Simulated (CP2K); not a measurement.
# Borylbenzene: bond lengths and angles

Borylbenzene (C₆H₇B), its geometry optimised with PBE in CP2K. Hydrogen atoms carry no label.

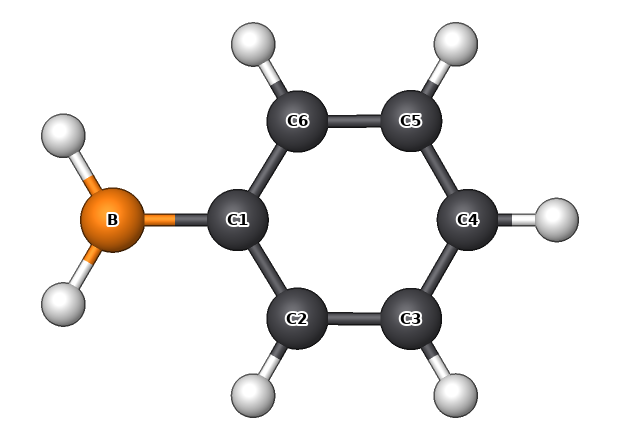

All atoms other than hydrogen lie in one plane, to within 0.01 Å. Among the bonds without hydrogen the shortest is a C–C bond with 1.394 Å, the longest a B–C bond with 1.535 Å. The six bonds of the carbon ring measure 1.394–1.416 Å, between a single bond (about 1.54 Å) and a double bond (about 1.34 Å), as usual in a benzene ring.

| bond | length (Å) |
| --- | --- |
| B–C1 | 1.535 |
| C1–C2 | 1.416 |
| C1–C6 | 1.416 |
| C2–C3 | 1.394 |
| C3–C4 | 1.400 |
| C4–C5 | 1.400 |
| C5–C6 | 1.394 |

```
   angle  degrees
 B–C1–C2    121.2
 B–C1–C6    121.3
C2–C1–C6    117.5
C1–C2–C3    121.4
C2–C3–C4    119.7
C3–C4–C5    120.3
C4–C5–C6    119.6
C1–C6–C5    121.4
```

Run time: 2.8 min on 2 threads of Arm Neoverse V1, shared host (CP2K, relaxation, PBE, C6H7B, 14 atoms, basis TZV2P-MOLOPT).
